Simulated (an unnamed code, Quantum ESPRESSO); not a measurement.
# black arsenene, 1 layer: the energy at a withheld member of a series

**Set-up.** Quantum ESPRESSO 7.5, PBE, GBRV ultrasoft. Cell and atoms are first relaxed; each strained cell is then held, the other axis too, and the atoms relax in it. A periodic run with 15 Å of vacuum in the starting cell gives the vacuum levels, and bands follow along a path. The series steps strain along the first axis. Energies count from the lowest.

| strain along the first axis | energy (eV) |
| --- | --- |
| -4 % | 0.0173 |
| -3 % | 0.0096 |
| -2 % | 0.0043 |
| -1 % | 0.0011 |
| 0 % | 0.0000 |
| 1 % | 0.0007 |
| 3 % | 0.0072 |
| 4 % | 0.0127 |

**Question.** What is the energy at 2 %?

By hand: The rows at 1 % and 3 % give a slope of (0.0072 − (0.0007))/(3 − (1)) = 0.00325, so a straight line gives 0.0039 eV. A parabola through these and the row at 0 % gives 0.0031 eV.

**The withheld run.** 0.0032 eV. The line misses by +0.0007 and the parabola by −0.0001 eV. The parabola does better.

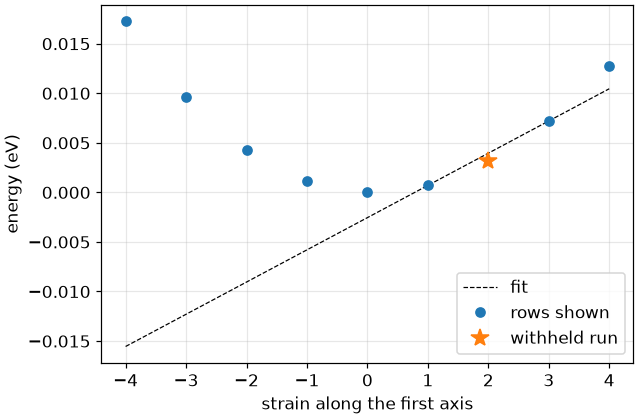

The rows shown, the fit and the withheld run.

Caveats: Semilocal gaps are too small; the 1×1 cell can't ripple over many cells under compression as a free sheet would. No spin-orbit coupling.

Wall times in the study that this comes from, which may hold more runs than are used here (PBE, As, 4 atoms), all on 4 MPI ranks of Arm Neoverse N1, shared host:

| program | run | k-mesh | cutoff | runs | wall time |
| --- | --- | --- | --- | --- | --- |
| Quantum ESPRESSO's pw.x | relaxation of atoms | 8×8×1 | 50 Ry | 9 | 56 s to 4.6 min each |
| Quantum ESPRESSO's pw.x | SCF | 8×8×1 | 40 Ry | 9 | 39 to 43 s each |
| Quantum ESPRESSO's pp.x | post-processing | – | – | 9 | 1.1 s each |
| Quantum ESPRESSO's pw.x | bands at fixed density | – | 40 Ry | 9 | 56 to 63 s each |

Each time is that of one step. Some steps read the files of earlier runs, which need not all be listed here.
